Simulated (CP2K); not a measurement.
**BSiH2OF (SMILES F[SiH]1BO1): an attempt with CP2K**

Aim: a single-point energy of BSiH2OF.

The calculation is run with CP2K 2026.2.

5 further runs of the same task are left out: 2 that didn't finish, 3 set aside as unsound or not needed.

## (1) The molecule

The species is BSiH2OF (6 atoms), meant as a singlet with charge 0. SMILES: `F[SiH]1BO1`. The shape is that of a GFN2-xTB optimisation.

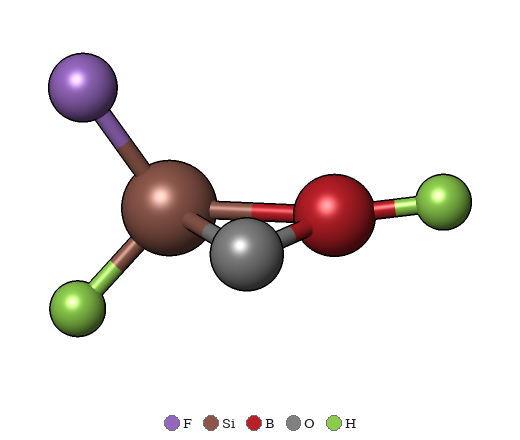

Viewed from a chosen angle; fluorine purple, silicon brown, boron red, oxygen grey, hydrogen green.

## (2) The job

File calc.inp:

```
&GLOBAL
    PROJECT calc
    RUN_TYPE ENERGY
    PRINT_LEVEL MEDIUM
&END GLOBAL

&FORCE_EVAL
    METHOD Quickstep
    &DFT
        # Quickstep
        &QS
            METHOD XTB
            EPS_DEFAULT 1.0E-10
            &XTB
                GFN_TYPE 1
                CHECK_ATOMIC_CHARGES F
            &END XTB
        &END QS
        &POISSON
            PERIODIC NONE
            POISSON_SOLVER ANALYTIC
        &END POISSON
        # SCF settings
        &SCF
            SCF_GUESS ATOMIC
            EPS_SCF 1.0E-07
            MAX_SCF 80
            &DIAGONALIZATION
                ALGORITHM STANDARD
            &END DIAGONALIZATION
            &MIXING
                METHOD BROYDEN_MIXING
                ALPHA 0.3
                NBUFFER 8
            &END MIXING
        &END SCF
        # extra output
        &PRINT
            &MOMENTS
                PERIODIC F
                REFERENCE COM
                MAX_MOMENT 1
            &END MOMENTS
            &MO ON
                ENERGIES T
                OCCUPATION_NUMBERS T
                NDIGITS 6
                &EACH
                    QS_SCF 0
                &END EACH
                ADD_LAST NUMERIC
            &END MO
            &HIRSHFELD OFF
            &END HIRSHFELD
        &END PRINT
    &END DFT
    &SUBSYS
        # box in angstrom
        &CELL
            ABC [Ang] 12.5 11.4 14
            PERIODIC NONE
        &END CELL
        &COORD
            F      4.995325     5.210275     6.009600
            Si     6.281795     6.149675     6.295980
            B      7.192255     5.873695     7.915140
            O      7.504675     5.004675     6.984450
            H      6.815325     6.395325     4.976840
            H      7.492445     6.021485     9.023160
        &END COORD
    &END SUBSYS
&END FORCE_EVAL
```

On the command line:

```bash
$ OMP_NUM_THREADS=1 cp2k.psmp calc.inp > calc.out
```

Log:

```text
*******************************************************************************
 *   ___                                                                       *
 *  /   \                                                                      *
 * [ABORT]                                                                     *
 *  \___/                            Unknown unit: Ang                         *
 *    |                                                                        *
 *  O/|                                                                        *
 * /| |                                                                        *
 * / \                                                   common/cp_units.F:384 *
 *******************************************************************************

 ===== Routine Calling Stack =====

            6 val_create_parsing
            5 section_vals_parse
            4 section_vals_parse
            3 section_vals_parse
            2 section_vals_parse
            1 read_input

Program received signal SIGABRT: Process abort signal.

Backtrace for this error:
#0  0x5686139af957 in ???
#1  0x568634264cac in __pthread_kill_implementation
#2  0x56863420bfb7 in raise
#3  0x5686341f5d37 in abort
#4  0x568614082d83 in ???
#5  0x568614084297 in ???
#6  0x568614084497 in ???
#7  0x5686140b9b03 in ???
#8  0x5686141f09a7 in ???
#9  0x5686141f1aab in ???
#10  0x5686141f367b in ???
#11  0x5686141f38f7 in ???
#12  0x5686141f38f7 in ???
#13  0x5686141f38f7 in ???
#14  0x568613ac9807 in ???
#15  0x568614334e8b in ???
#16  0x568614339d0b in ???
#17  0x568613a50db3 in ???
#18  0x568613a4ef13 in ???
#19  0x5686341f6573 in __libc_start_call_main
#20  0x5686341f6657 in __libc_start_main_impl
#21  0x568613a4f06f in ???
#22  0xffffffffffffffff in ???
```

It took 0.34 s on 1 thread of Arm Neoverse N1, shared host; peak memory 0.13 GiB.

## (3) What went wrong

The program refused the input.

The telling line is `\___/                            Unknown unit: Ang`. What is wrong: the input holds a word that the program doesn't know.
